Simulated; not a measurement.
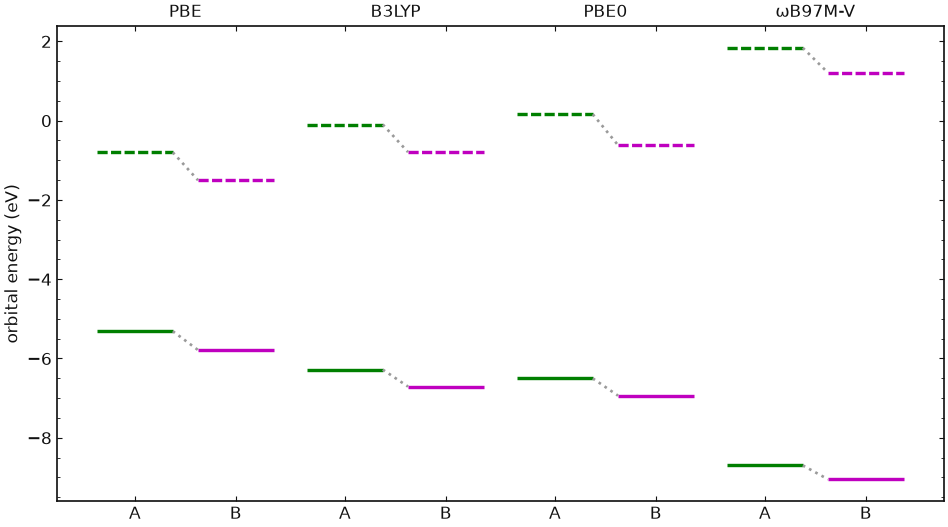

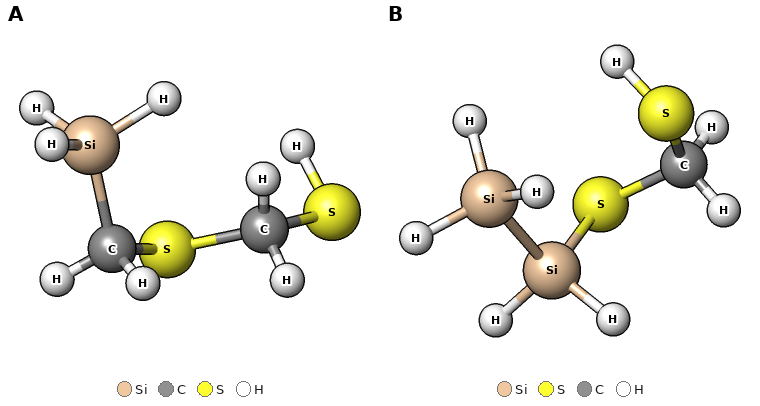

One change: A, C₂H₈S₂Si (SMILES [SiH3]CSCS), becomes B, CH₈S₂Si₂ (SMILES [SiH3][SiH2]SCS). CH₅Si (bound through C) on S is replaced by Si₂H₅. HOMO (solid) and LUMO (dashed) computed in def2-TZVPP at PBE0-D4/def2-TZVP geometries, both minima by their frequencies, gas phase. Empty levels above zero depend strongly on the basis.

What does the change do to HOMO and LUMO?

PBE: the HOMO falls by 0.47 eV, the LUMO falls by 0.70 eV, and the separation goes from 4.51 to 4.28 eV. B3LYP: the HOMO falls by 0.43 eV, the LUMO falls by 0.70 eV, and the separation goes from 6.18 to 5.91 eV. PBE0: the HOMO falls by 0.44 eV, the LUMO falls by 0.78 eV, and the separation goes from 6.66 to 6.32 eV. ωB97M-V: the HOMO falls by 0.35 eV, the LUMO falls by 0.63 eV, and the separation goes from 10.53 to 10.25 eV.

Do the functionals agree on the effect?

They agree on the direction for both levels; the HOMO shift lies between −0.47 and −0.35 eV and the LUMO shift between −0.78 and −0.63 eV, while the separations themselves differ by up to 6.0 eV between functionals.

Known limits of this run: one conformer of each flexible molecule.
